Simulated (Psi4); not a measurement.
# C$_{2}$H$_{2}$Br (charge +1): single-point calculation

C$_{2}$H$_{2}$Br, charge +1, computed with B2PLYP/def2-SVPD, RKS (Psi4 1.11).

The geometry is that of the parent species in another charge or spin state. The geometry comes from this level: GFN2-xTB.

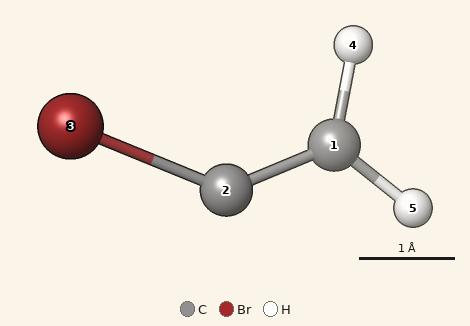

The structure as given in the input (ball-and-stick view, seen at a tilt; atoms are numbered from 1 in the order of the input).

## The input (calc.py)
```python
import psi4

psi4.set_memory(1600000000)
psi4.set_num_threads(1)
psi4.core.set_output_file('run.log', False)

with open('c2h2br.xyz') as f:
    atoms = ''.join(f.readlines()[2:])
mol = psi4.geometry('1 1\n' + atoms + 'symmetry c1')

psi4.set_options({
    'puream': True,
    'e_convergence': 1e-09,
    'd_convergence': 1e-08,
    'scf_type': 'pk',
    'dft_radial_points': 99,
    'dft_spherical_points': 590,
    'num_frozen_docc': 11,
})

result, w = psi4.energy("b2plyp/def2-SVPD", return_wfn=True)
print(f'b2plyp/def2-SVPD energy: {result:.10f} Eh')
```

## File c2h2br.xyz
```
5
C2H2Br
C      0.563690    -0.150230    -0.155940
C     -0.681150    -0.358630     0.144500
Br    -2.129390     0.658960     0.596080
H      1.034560     0.829790    -0.195840
H      1.212290    -0.979900    -0.388790
```

Hardware: 1 thread of Intel Xeon @ 3.00GHz (Skylake/Cascade Lake), 64 GiB of memory available, shared host.

Command:
```bash
python calc.py
```

## Output
```
=> Loading Basis Set <=

    Name: DEF2-SVPD
    Role: ORBITAL
    Keyword: BASIS

         ---------------------------------------------------------
                                   SCF
                              RKS Reference
                        1 Threads,   1525 MiB Core
         ---------------------------------------------------------

  ==> Geometry <==

    Molecular point group: c1
    Full point group: C1

    Geometry (in Angstrom), charge = 1, multiplicity = 1:

       Center              X                  Y                   Z               Mass
    ------------   -----------------  -----------------  -----------------  -----------------
         C            2.157006054690    -0.586184299913    -0.597314229255    12.000000000000
         C            0.912166054690    -0.794584299913    -0.296874229255    12.000000000000
         BR          -0.536073945310     0.223005700087     0.154705770745    78.918337600000
         H            2.627876054690     0.393835700087    -0.637214229255     1.007825032230
         H            2.805606054690    -1.415854299913    -0.830164229255     1.007825032230

  Running in c1 symmetry.

  Rotational constants: A =      3.74448  B =      0.13484  C =      0.13015 [cm^-1]
  Rotational constants: A = 112256.64653  B =   4042.40591  C =   3901.89709 [MHz]
  Nuclear repulsion =  133.368933938146881

  Charge       = 1
  Multiplicity = 1
  Electrons    = 48
  Nalpha       = 24
  Nbeta        = 24

  ==> Algorithm <==

  SCF Algorithm Type is PK.
  DIIS enabled.
  MOM disabled.
  Fractional occupation disabled.
  Guess Type is SAD.
  Energy threshold   = 1.00e-09
  Density threshold  = 1.00e-08
  Integral threshold = 1.00e-12

  ==> Primary Basis <==

  Basis Set: DEF2-SVPD
    Blend: DEF2-SVPD
    Number of shells: 39
    Number of basis functions: 97
    Number of Cartesian functions: 105
    Spherical Harmonics?: true
    Max angular momentum: 2

  ==> DFT Potential <==

   => LibXC <=

    Version 7.1.2

   => Composite Functional: B2PLYP <=

    B2PLYP Double Hybrid Exchange-Correlation Functional

    Deriv               =              1
    GGA                 =           TRUE
    Meta                =          FALSE

    Exchange Hybrid     =           TRUE
    MP2 Hybrid          =           TRUE

   => Exchange Functionals <=

    0.4700     XC_GGA_X_B88

   => Exact (HF) Exchange <=

    0.5300               HF

   => Correlation Functionals <=

    0.7300     XC_GGA_C_LYP

   => MP2 Correlation <=

    0.2700       MP2

   => LibXC Density Thresholds  <==

    XC_GGA_C_LYP:  1.00E-14
    XC_GGA_X_B88:  1.00E-15

   => Molecular Quadrature <=

    Radial Scheme          =       TREUTLER
    Pruning Scheme         =           NONE
    Nuclear Scheme         =       TREUTLER

    Blocking Scheme        =         OCTREE
    BS radius alpha        =              1
    Pruning alpha          =              1
    Radial Points          =             99
    Spherical Points       =            590
    Total Points           =         281392
    Total Blocks           =           2122
    Max Points             =            256
    Max Functions          =             96
    Weights Tolerance      =       1.00E-15

  ==> Integral Setup <==

  Using in-core PK algorithm.
   Calculation information:
      Number of atoms:                   5
      Number of AO shells:              39
      Number of primitives:             73
      Number of atomic orbitals:       105
      Number of basis functions:        97

      Integral cutoff                 1.00e-12
      Number of threads:                 1

  Performing in-core PK
  Using 22595762 doubles for integral storage.
  We computed 287231 shell quartets total.
  Whereas there are 304590 unique shell quartets.

  ==> DiskJK: Disk-Based J/K Matrices <==

    J tasked:                  Yes
    K tasked:                  Yes
    wK tasked:                  No
    Memory [MiB]:              675
    Schwarz Cutoff:          1E-12

  Cached 50.0% of DFT collocation blocks in 0.320 [GiB].

  Minimum eigenvalue in the overlap matrix is 1.7949356514E-04.
  Reciprocal condition number of the overlap matrix is 2.4013390587E-05.
    Using symmetric orthogonalization.

  ==> Pre-Iterations <==

  SCF Guess: Superposition of Atomic Densities via on-the-fly atomic UHF (no occupation information).

   -------------------------
    Irrep   Nso     Nmo
   -------------------------
     A         97      97
   -------------------------
    Total      97      97
   -------------------------

  ==> Iterations <==

                        Total Energy        Delta E     RMS |[F,P]|

   @RKS iter SAD: -2648.53333945563054   -2.64853e+03   0.00000e+00
   @RKS iter   1: -2649.82870070200852   -1.29536e+00   1.27982e-02 ADIIS/DIIS
   @RKS iter   2: -2649.80175322958439    2.69475e-02   1.08513e-02 ADIIS/DIIS
   @RKS iter   3: -2650.07611241650966   -2.74359e-01   2.69888e-03 ADIIS/DIIS
   @RKS iter   4: -2650.11585042528804   -3.97380e-02   3.63300e-04 ADIIS/DIIS
   @RKS iter   5: -2650.11683283104730   -9.82406e-04   6.68278e-05 DIIS
   @RKS iter   6: -2650.11688989348067   -5.70624e-05   2.05373e-05 DIIS
   @RKS iter   7: -2650.11689943726378   -9.54378e-06   1.01002e-05 DIIS
   @RKS iter   8: -2650.11690018726131   -7.49998e-07   3.05667e-06 DIIS
   @RKS iter   9: -2650.11690025947973   -7.22184e-08   6.79236e-07 DIIS
   @RKS iter  10: -2650.11690026482529   -5.34556e-09   1.71391e-07 DIIS
   @RKS iter  11: -2650.11690026535234   -5.27052e-10   6.34190e-08 DIIS
   @RKS iter  12: -2650.11690026544693   -9.45874e-11   1.98216e-08 DIIS
   @RKS iter  13: -2650.11690026544829   -1.36424e-12   3.72109e-09 DIIS
  Energy and wave function converged.

  ==> Post-Iterations <==

   Electrons on quadrature grid:
      Ntotal   =   48.0000000262 ; deviation = 2.623e-08

    Orbital Energies [Eh]
    ---------------------

    Doubly Occupied:

       1A   -486.111518     2A    -63.890812     3A    -57.531658
       4A    -57.528410     5A    -57.527249     6A    -11.025504
       7A    -10.918322     8A     -9.473888     9A     -7.218902
      10A     -7.206423    11A     -7.201888    12A     -3.179275
      13A     -3.176108    14A     -3.171968    15A     -3.160698
      16A     -3.160423    17A     -1.223575    18A     -1.125682
      19A     -0.882651    20A     -0.793832    21A     -0.765977
      22A     -0.679730    23A     -0.631931    24A     -0.571320

    Virtual:

      25A     -0.365527    26A     -0.201547    27A     -0.177117
      28A     -0.117149    29A     -0.082122    30A     -0.075120
      31A     -0.062968    32A     -0.040662    33A     -0.031056
      34A     -0.017657    35A     -0.014171    36A      0.002924
      37A      0.024831    38A      0.039887    39A      0.049840
      40A      0.059106    41A      0.100966    42A      0.109866
      43A      0.135565    44A      0.162122    45A      0.173558
      46A      0.179556    47A      0.201863    48A      0.230533
      49A      0.238719    50A      0.248413    51A      0.257670
      52A      0.271180    53A      0.297063    54A      0.304858
      55A      0.349812    56A      0.361596    57A      0.403344
      58A      0.447809    59A      0.536372    60A      0.548142
      61A      0.552731    62A      0.569616    63A      0.586067
      64A      0.628279    65A      0.672327    66A      0.703488
      67A      0.761090    68A      0.779332    69A      0.804641
      70A      0.811471    71A      0.857543    72A      0.902544
      73A      0.972650    74A      0.982799    75A      1.047201
      76A      1.171395    77A      1.307733    78A      1.334863
      79A      1.566082    80A      1.618455    81A      1.654032
      82A      1.659350    83A      1.713478    84A      1.819468
      85A      1.917070    86A      2.172922    87A      2.276953
      88A      2.319641    89A      2.324097    90A      2.777396
      91A      2.843761    92A      3.056790    93A      3.450520
      94A      3.455733    95A      3.527567    96A      3.568163
      97A      3.821488

    Final Occupation by Irrep:
              A
    DOCC [    24 ]
    NA   [    24 ]
    NB   [    24 ]

  @RKS Final Energy: -2650.11690026544829

   => Energetics <=

    Nuclear Repulsion Energy =            133.3689339381468812
    One-Electron Energy =               -3936.2697667071506658
    Two-Electron Energy =                1201.5098655832505301
    DFT Exchange-Correlation Energy =     -48.7259330796944425
    Empirical Dispersion Energy =           0.0000000000000000
    VV10 Nonlocal Energy =                  0.0000000000000000
    Total Energy =                      -2650.1169002654482938

Computation Completed

Properties will be evaluated at   0.000000,   0.000000,   0.000000 [a0]

Properties computed using the SCF density matrix

 Multipole Moments:

 ------------------------------------------------------------------------------------
     Multipole            Electronic (a.u.)      Nuclear  (a.u.)        Total (a.u.)
 ------------------------------------------------------------------------------------

 L = 1.  Multiply by 2.5417464519 to convert [e a0] to [Debye]
 Dipole X            :         -7.8824828            9.6110085            1.7285257
 Dipole Y            :          2.3308914           -2.8372928           -0.5064014
 Dipole Z            :          2.1976215           -2.6792674           -0.4816458
 Magnitude           :                                                    1.8644640

 ------------------------------------------------------------------------------------

	total time  =         13 seconds =       0.22 minutes

   => Loading Basis Set <=

    Name: (DEF2-SVPD AUX)
    Role: RIFIT
    Keyword: DF_BASIS_MP2

	 --------------------------------------------------------
	                          DF-MP2
	      2nd-Order Density-Fitted Moller-Plesset Theory
	              RMP2 Wavefunction,   1 Threads

	 --------------------------------------------------------

   => Auxiliary Basis Set <=

  Basis Set: (DEF2-SVPD AUX)
    Blend: DEF2-SVPD-RI
    Number of shells: 95
    Number of basis functions: 317
    Number of Cartesian functions: 384
    Spherical Harmonics?: true
    Max angular momentum: 4

	 --------------------------------------------------------
	                 NBF =    97, NAUX =   317
	 --------------------------------------------------------
	   CLASS    FOCC     OCC    AOCC    AVIR     VIR    FVIR
	   PAIRS      11      24      13      73      73       0
	 --------------------------------------------------------

	-----------------------------------------------------------
	 ==================> DF-MP2 Energies <====================
	-----------------------------------------------------------
	 Reference Energy          =   -2650.1169002654482938 [Eh]
	 Singles Energy            =      -0.0000000000000000 [Eh]
	 Same-Spin Energy          =      -0.1700253662801344 [Eh]
	 Opposite-Spin Energy      =      -0.4419784284200355 [Eh]
	 Correlation Energy        =      -0.6120037947001700 [Eh]
	 Total Energy              =   -2650.7289040601485794 [Eh]
	-----------------------------------------------------------
	 ================> DF-SCS-MP2 Energies <==================
	-----------------------------------------------------------
	 SCS Same-Spin Scale       =       0.3333333333333333 [-]
	 SCS Opposite-Spin Scale   =       1.2000000000000000 [-]
	 SCS Same-Spin Energy      =      -0.0566751220933781 [Eh]
	 SCS Opposite-Spin Energy  =      -0.5303741141040427 [Eh]
	 SCS Correlation Energy    =      -0.5870492361974208 [Eh]
	 SCS Total Energy          =   -2650.7039495016456385 [Eh]
	-----------------------------------------------------------

    B2PLYP Energy Summary
    ---------------------
    DFT Reference Energy                  = -2650.1169002654482938
    Scaled MP2 Correlation                =    -0.1652410245690459
    @Final double-hybrid DFT total energy = -2650.2821412900175346

	total time  =          0 seconds =       0.00 minutes
```

## Standard output
```
b2plyp/def2-SVPD energy: -2650.2821412900 Eh
```

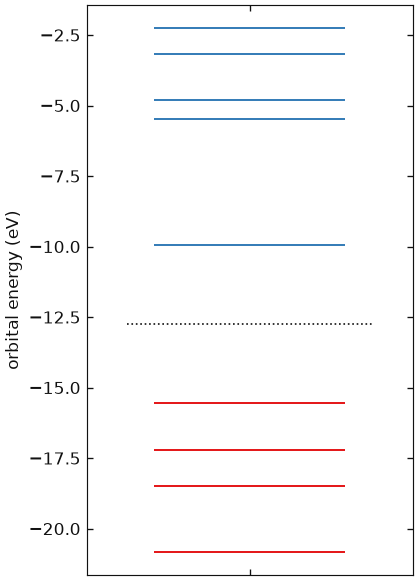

Orbital energies near the frontier; the dotted line parts filled from empty levels, and levels within 0.02 eV of each other stand side by side. Highest filled −15.55 eV, lowest empty −9.95 eV, 5.60 eV apart.

## Key numbers

```json
{"quantity": "outcome", "value": "converged"}
{"quantity": "total energy", "value": "−2650.282141 hartree"}
{"quantity": "SCF energy", "value": "−2650.116900 hartree"}
{"quantity": "basis functions", "value": "97"}
{"quantity": "HOMO", "value": "−15.55 eV"}
{"quantity": "LUMO", "value": "−9.95 eV"}
{"quantity": "wall time", "value": "15 s"}
{"quantity": "peak memory", "value": "0.73 GiB"}
```
